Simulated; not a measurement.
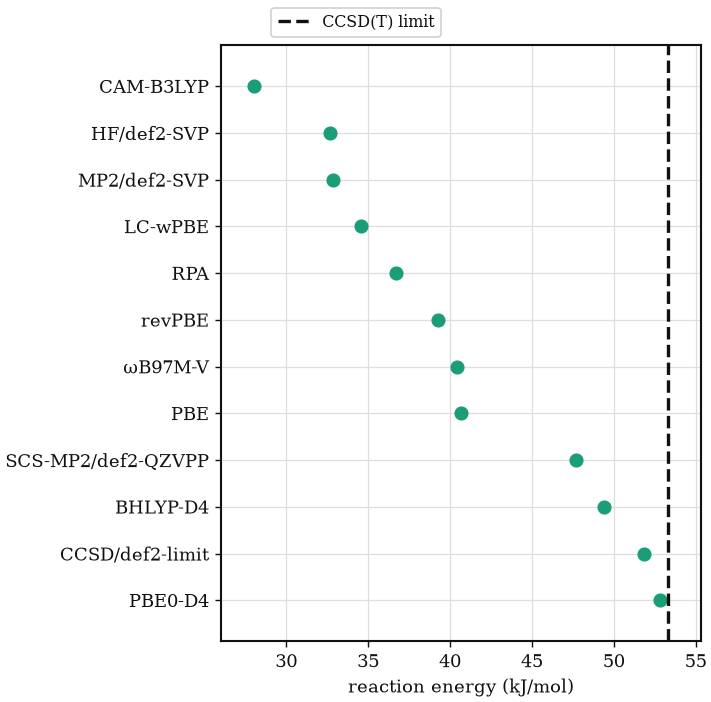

Electronic reaction energy of GaHI₂ ([I][GaH][I]) + HF (F) → GaHIF ([F][GaH][I]) + HI (I) (SMILES in brackets) at several levels (functionals in def2-TZVPP unless a basis is named), isolated molecules at PBE0-D4 triple-zeta geometries, minima by their frequencies, no zero-point or thermal terms. The line is frozen-core CCSD(T) at the basis limit (MP2 extrapolated from triple and quadruple zeta, plus CCSD(T) less MP2 in a smaller set). RPA holds a correlation term that converges slowly with the basis, so part of the distance to the limit is basis error. No dispersion term is added to CAM-B3LYP, LC-wPBE, revPBE and PBE. The distance of HF/def2-SVP, MP2/def2-SVP and SCS-MP2/def2-QZVPP to the limit includes basis error. Core potentials past Kr. The limit lies 9.9 kJ/mol from CCSD(T)/def2-TZVPP, so the line itself is uncertain by a part of that.

> What do zero-point energy and temperature add?

Zero-point change −7.4 kJ/mol; at 298.15 K and 1 bar the CCSD(T) limit plus thermal terms gives an enthalpy of reaction of 44.5 and a free energy of 42.2 kJ/mol (harmonic PBE0-D4 modes, ideal gas).

> Give the values.

| level | kJ/mol | less CCSD(T) limit |
| --- | --- | --- |
| CAM-B3LYP | 28.1 | −25.2 |
| HF/def2-SVP | 32.6 | −20.7 |
| MP2/def2-SVP | 32.9 | −20.4 |
| LC-wPBE | 34.6 | −18.7 |
| RPA | 36.7 | −16.6 |
| revPBE | 39.2 | −14.0 |
| ωB97M-V | 40.4 | −12.9 |
| PBE | 40.7 | −12.6 |
| SCS-MP2/def2-QZVPP | 47.7 | −5.6 |
| BHLYP-D4 | 49.4 | −3.9 |
| CCSD/def2-limit | 51.9 | −1.4 |
| PBE0-D4 | 52.8 | −0.5 |
| CCSD(T) limit | 53.3 | 0.0 |

Caveats: no scalar relativity up to krypton; outer-core shells are correlated without core-valence functions, which makes the correlated values less sure; spin-orbit coupling is left out, and with I it can shift these values.
